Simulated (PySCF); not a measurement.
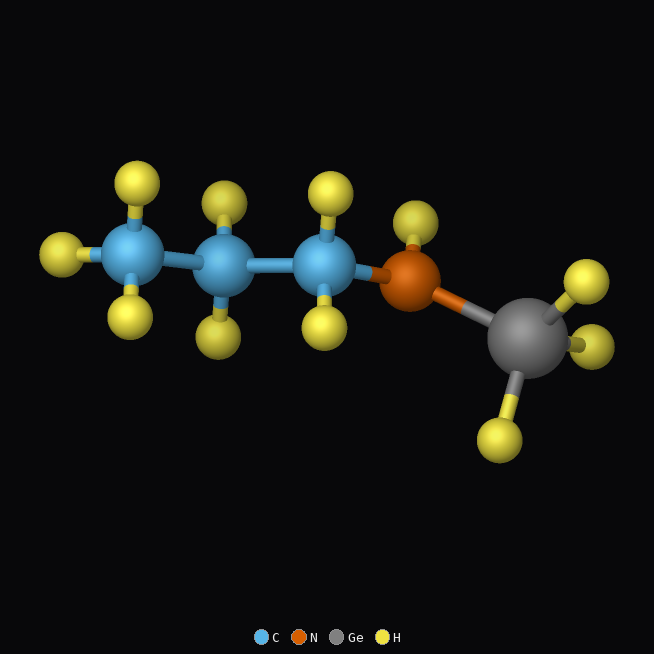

The geometry was computed by an optimisation with GFN2-xTB. No frequency run is at hand to confirm it as a minimum. Level of theory: PBE0/pcSseg-1, gas phase (PySCF 2.14.0).

Estimate the dipole moment.

Answer. 0.88 D.

Estimate the HOMO energy (Kohn–Sham orbital).

Answer. −6.49 eV.

Estimate the LUMO energy (Kohn–Sham orbital).

Answer. 0.91 eV.

The geometry is semi-empirical. Around Ge such bond lengths and angles can be off by a tenth of an ångström or more and by several degrees, and values that hang on the shape move with them.

Cost: the PBE0/pcSseg-1 NMR shielding run behind this (16 atoms in its input) took 21 s of wall time on one thread (processor not recorded).
